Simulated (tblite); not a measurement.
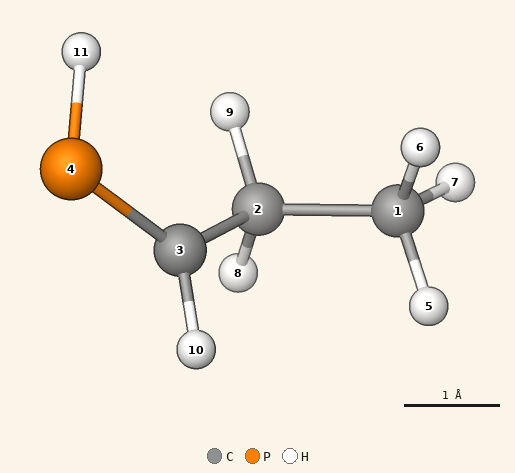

Fig. 1: The starting structure (ball-and-stick view, seen at a tilt; atoms are numbered from 1 in the order of the input). Bond lengths as drawn: C–C 1.51 Å, C–H 1.08 to 1.11 Å, C–P 1.71 Å and H–P 1.43 Å.

C₃H₇P: geometry relaxation

- system: C₃H₇P
- method: GFN2-xTB geometry optimisation, gas phase (tblite 0.8.0)

**The input**
```
{"job": {"kind": "relax", "xc": "GFN2-xTB", "basis": "xTB"}, "charge": 0, "multiplicity": 1}
C     -1.339000    -0.346700     0.076700
C      0.083800    -0.453500    -0.407700
C      0.813100     0.848500    -0.195600
P      2.149800     1.228600     0.795100
H     -1.881300     0.444100    -0.455700
H     -1.394400    -0.102300     1.142200
H     -1.878400    -1.283800    -0.085700
H      0.115000    -0.689400    -1.462700
H      0.607400    -1.262000     0.144100
H      0.413900     1.708900    -0.771900
H      2.315700    -0.089700     1.335000
```

The first line tells a small driver script what to run in tblite; the rest is the geometry in Å.

Command:
```bash
OMP_NUM_THREADS=1 python <driver script> task.json out
```

**Output**
```
step      E/eV     max force
  0    -339.08372    1.639
  1    -339.14655    0.480
  2    -339.15432    0.160
  3    -339.15627    0.107
  4    -339.15724    0.088
  5    -339.15794    0.083
  6    -339.15842    0.064
  7    -339.15885    0.064
  8    -339.15924    0.065
  9    -339.15962    0.056
 10    -339.15993    0.061
 11    -339.16020    0.057
 12    -339.16043    0.045
 13    -339.16061    0.039
 14    -339.16076    0.034
 15    -339.16087    0.030
 16    -339.16094    0.022
 17    -339.16098    0.013
 18    -339.16100    0.012
 19    -339.16102    0.013
 20    -339.16103    0.011
 21    -339.16104    0.009
```

**Trajectory as extended XYZ (Å, eV, eV/Å), 10 of the 22 frames kept, from step=0 to step=21**
```
11
Properties=species:S:1:pos:R:3:forces:R:3 step=0 energy=-339.08372
C    -1.3390   -0.3467    0.0767   -0.9090   0.1510   0.1200
C     0.0838   -0.4535   -0.4077    1.1160   0.2180   0.7760
C     0.8131    0.8485   -0.1956    0.6350   0.7280   0.2390
P     2.1498    1.2286    0.7951   -1.1680  -0.9570  -0.6380
H    -1.8813    0.4441   -0.4557    0.1550  -0.1570   0.0350
H    -1.3944   -0.1023    1.1422    0.1540  -0.1010  -0.1640
H    -1.8784   -1.2838   -0.0857    0.1090   0.1030   0.0250
H     0.1150   -0.6894   -1.4627   -0.0760  -0.1040  -0.3530
H     0.6074   -1.2620    0.1441   -0.2130   0.3270  -0.2450
H     0.4139    1.7089   -0.7719    0.1950  -0.6220   0.3550
H     2.3157   -0.0897    1.3350    0.0030   0.4140  -0.1500
11
Properties=species:S:1:pos:R:3:forces:R:3 step=2 energy=-339.15432
C    -1.3528   -0.3436    0.0792    0.1060   0.0370  -0.0260
C     0.1042   -0.4429   -0.3946   -0.0430   0.1080  -0.0240
C     0.8202    0.8589   -0.1946   -0.0510  -0.1250  -0.0370
P     2.1285    1.2082    0.7849   -0.0620  -0.0990   0.0110
H    -1.8786    0.4421   -0.4565    0.0040   0.0250  -0.0660
H    -1.3911   -0.1048    1.1394    0.0390  -0.0330   0.0300
H    -1.8764   -1.2826   -0.0854    0.0480  -0.0080  -0.0100
H     0.1135   -0.6907   -1.4662   -0.0140   0.0510   0.1510
H     0.6043   -1.2559    0.1404    0.0230   0.1050   0.0110
H     0.4184    1.6940   -0.7635   -0.0040  -0.1000   0.0340
H     2.3151   -0.0801    1.3307   -0.0450   0.0390  -0.0750
11
Properties=species:S:1:pos:R:3:forces:R:3 step=5 energy=-339.15794
C    -1.3497   -0.3406    0.0784   -0.0390   0.0110   0.0160
C     0.1024   -0.4390   -0.3932   -0.0020  -0.0290   0.0240
C     0.8186    0.8531   -0.1964    0.0140   0.0340   0.0110
P     2.1233    1.2027    0.7850    0.0050   0.0340   0.0110
H    -1.8773    0.4433   -0.4610    0.0190   0.0030  -0.0110
H    -1.3875   -0.1074    1.1405    0.0170   0.0000   0.0000
H    -1.8710   -1.2818   -0.0862    0.0410   0.0090  -0.0120
H     0.1120   -0.6873   -1.4586   -0.0160  -0.0020  -0.0380
H     0.6061   -1.2471    0.1417    0.0290   0.0130   0.0500
H     0.4173    1.6868   -0.7616   -0.0360  -0.0010  -0.0250
H     2.3112   -0.0801    1.3252   -0.0340  -0.0710  -0.0250
11
Properties=species:S:1:pos:R:3:forces:R:3 step=7 energy=-339.15885
C    -1.3502   -0.3387    0.0790    0.0090  -0.0070   0.0070
C     0.1012   -0.4395   -0.3914    0.0570   0.0290  -0.0010
C     0.8185    0.8527   -0.1965   -0.0080   0.0540   0.0000
P     2.1220    1.2030    0.7862    0.0010  -0.0250   0.0150
H    -1.8755    0.4441   -0.4637    0.0080   0.0060   0.0100
H    -1.3850   -0.1083    1.1412   -0.0100   0.0200   0.0080
H    -1.8659   -1.2810   -0.0875   -0.0080  -0.0190  -0.0100
H     0.1103   -0.6860   -1.4575   -0.0070  -0.0220  -0.0240
H     0.6090   -1.2424    0.1459    0.0110  -0.0260   0.0420
H     0.4141    1.6840   -0.7628   -0.0250   0.0130  -0.0190
H     2.3070   -0.0853    1.3210   -0.0280  -0.0230  -0.0280
11
Properties=species:S:1:pos:R:3:forces:R:3 step=9 energy=-339.15962
C    -1.3495   -0.3376    0.0797    0.0520  -0.0180  -0.0100
C     0.1036   -0.4387   -0.3900    0.0290   0.0230  -0.0110
C     0.8179    0.8559   -0.1965   -0.0170   0.0140  -0.0130
P     2.1211    1.2018    0.7885   -0.0080  -0.0380   0.0080
H    -1.8732    0.4452   -0.4652    0.0080  -0.0070   0.0280
H    -1.3836   -0.1077    1.1424   -0.0240   0.0190  -0.0050
H    -1.8619   -1.2813   -0.0893   -0.0210  -0.0060   0.0030
H     0.1085   -0.6864   -1.4577    0.0200  -0.0220   0.0380
H     0.6122   -1.2396    0.1524   -0.0120   0.0010  -0.0070
H     0.4093    1.6830   -0.7655   -0.0050   0.0300  -0.0040
H     2.3010   -0.0919    1.3150   -0.0230   0.0040  -0.0270
11
Properties=species:S:1:pos:R:3:forces:R:3 step=12 energy=-339.16043
C    -1.3448   -0.3383    0.0800   -0.0220   0.0020   0.0060
C     0.1082   -0.4364   -0.3889   -0.0330  -0.0140   0.0110
C     0.8161    0.8611   -0.1979    0.0030  -0.0110  -0.0120
P     2.1189    1.1977    0.7910   -0.0110   0.0200  -0.0150
H    -1.8693    0.4451   -0.4633    0.0070  -0.0060   0.0050
H    -1.3847   -0.1052    1.1422   -0.0010  -0.0060  -0.0090
H    -1.8594   -1.2816   -0.0906    0.0060   0.0130   0.0120
H     0.1098   -0.6899   -1.4543    0.0400  -0.0180   0.0110
H     0.6145   -1.2363    0.1579    0.0090   0.0180  -0.0200
H     0.4041    1.6861   -0.7683    0.0170   0.0220   0.0200
H     2.2920   -0.0996    1.3059   -0.0160  -0.0190  -0.0100
11
Properties=species:S:1:pos:R:3:forces:R:3 step=14 energy=-339.16076
C    -1.3437   -0.3387    0.0804   -0.0320   0.0090   0.0070
C     0.1081   -0.4358   -0.3879   -0.0060  -0.0040  -0.0010
C     0.8153    0.8624   -0.1996    0.0010   0.0010   0.0000
P     2.1172    1.1967    0.7911    0.0010   0.0070  -0.0080
H    -1.8674    0.4447   -0.4619   -0.0120   0.0140  -0.0190
H    -1.3854   -0.1045    1.1416    0.0090  -0.0080   0.0170
H    -1.8585   -1.2811   -0.0901   -0.0040  -0.0090   0.0080
H     0.1136   -0.6929   -1.4516    0.0210  -0.0140  -0.0230
H     0.6159   -1.2338    0.1585    0.0200   0.0000   0.0100
H     0.4034    1.6892   -0.7678    0.0130   0.0080   0.0170
H     2.2870   -0.1036    1.3011   -0.0100  -0.0040  -0.0070
11
Properties=species:S:1:pos:R:3:forces:R:3 step=16 energy=-339.16094
C    -1.3447   -0.3384    0.0809    0.0020   0.0020  -0.0060
C     0.1076   -0.4358   -0.3876    0.0130   0.0030  -0.0110
C     0.8148    0.8630   -0.2006   -0.0050   0.0030   0.0070
P     2.1162    1.1964    0.7906    0.0080  -0.0140   0.0010
H    -1.8671    0.4453   -0.4624   -0.0160   0.0080  -0.0120
H    -1.3853   -0.1047    1.1423    0.0050  -0.0040   0.0100
H    -1.8583   -1.2812   -0.0893   -0.0130  -0.0090   0.0050
H     0.1171   -0.6954   -1.4511    0.0000  -0.0050  -0.0110
H     0.6179   -1.2321    0.1595    0.0060   0.0020   0.0160
H     0.4037    1.6915   -0.7664    0.0010   0.0030   0.0050
H     2.2835   -0.1060    1.2979   -0.0020   0.0110  -0.0040
11
Properties=species:S:1:pos:R:3:forces:R:3 step=19 energy=-339.16102
C    -1.3449   -0.3382    0.0805    0.0020  -0.0020  -0.0040
C     0.1082   -0.4358   -0.3881   -0.0040   0.0000   0.0010
C     0.8144    0.8635   -0.2004    0.0010   0.0000   0.0020
P     2.1166    1.1955    0.7904    0.0030   0.0020  -0.0030
H    -1.8681    0.4457   -0.4631   -0.0020  -0.0090   0.0030
H    -1.3848   -0.1051    1.1427    0.0050  -0.0010  -0.0120
H    -1.8592   -1.2816   -0.0886   -0.0020   0.0060   0.0020
H     0.1184   -0.6967   -1.4516    0.0000   0.0000   0.0030
H     0.6189   -1.2310    0.1610   -0.0040   0.0080   0.0030
H     0.4039    1.6927   -0.7655   -0.0020   0.0010   0.0030
H     2.2821   -0.1065    1.2965    0.0030  -0.0050   0.0020
11
Properties=species:S:1:pos:R:3:forces:R:3 step=21 energy=-339.16104
C    -1.3446   -0.3383    0.0799   -0.0070  -0.0010   0.0010
C     0.1083   -0.4356   -0.3884   -0.0050   0.0010   0.0050
C     0.8142    0.8638   -0.2001    0.0030   0.0010  -0.0020
P     2.1171    1.1951    0.7901    0.0010   0.0040  -0.0030
H    -1.8688    0.4451   -0.4633    0.0010  -0.0040   0.0000
H    -1.3842   -0.1053    1.1420    0.0040   0.0030  -0.0040
H    -1.8598   -1.2813   -0.0881    0.0020  -0.0010  -0.0020
H     0.1188   -0.6972   -1.4517    0.0030   0.0010   0.0020
H     0.6189   -1.2299    0.1620   -0.0030   0.0020   0.0000
H     0.4038    1.6933   -0.7648   -0.0020   0.0010   0.0020
H     2.2818   -0.1069    1.2961    0.0040  -0.0070   0.0030
```

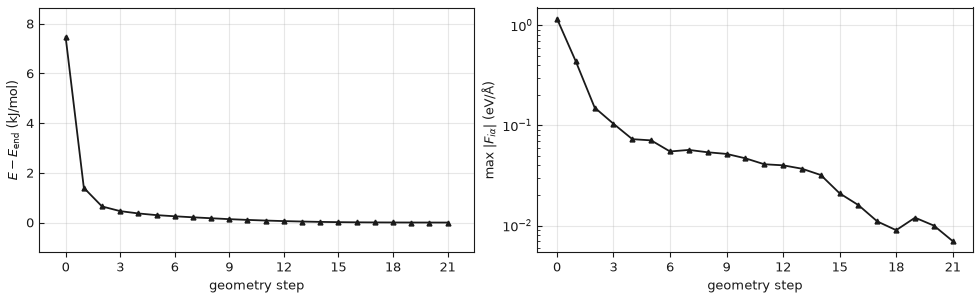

Fig. 2: Progress of the relaxation, step by step (steps are counted from 0).

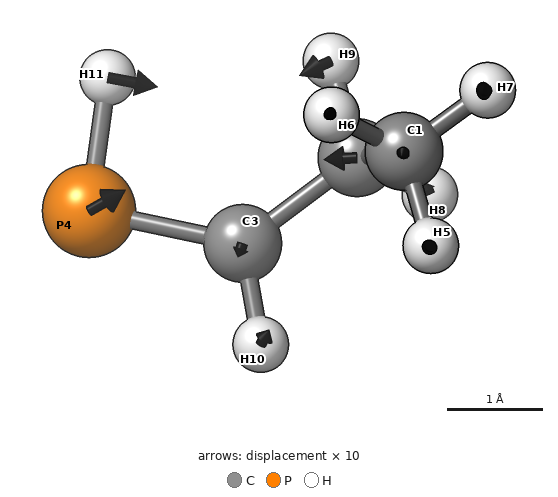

Fig. 3: The starting structure with the displacements as black arrows, magnified 10 times (ball-and-stick view, seen at a tilt). The two geometries are laid on each other by the best rigid fit. H11 moves most after the best rigid fit: 0.054 Å. By element the largest moves are H 0.054 Å, P 0.047 Å, C 0.036 Å. Among the contacts that change: C3–P4 1.707 → 1.670 Å, P4–H11 1.434 → 1.407 Å, C3–H10 1.110 → 1.084 Å, C1–C2 1.507 → 1.530 Å. Among the angles that change: P4–C3–H10 114.2° → 116.9°, C2–C3–P4 130.8° → 128.1°, C1–C2–H8 110.9° → 108.8°. After 21 geometry steps the energy has fallen by 7.46 kJ/mol. The largest force component goes from 1.2 to 0.007 eV/Å. (Atoms are counted from 1 in the order of the input.)

**Key numbers**

```json
{"quantity": "outcome", "value": "converged"}
{"quantity": "total energy", "value": "−339.1610 eV"}
{"quantity": "hardware", "value": "1 CPU thread, shared host"}
{"quantity": "peak memory", "value": "0.18 GiB"}
```

Cost: the GFN2-xTB geometry optimisation behind this (11 atoms in its input) took 0.06 s on one thread of Arm Neoverse V2. The machine was shared with other jobs, which can slow a run.
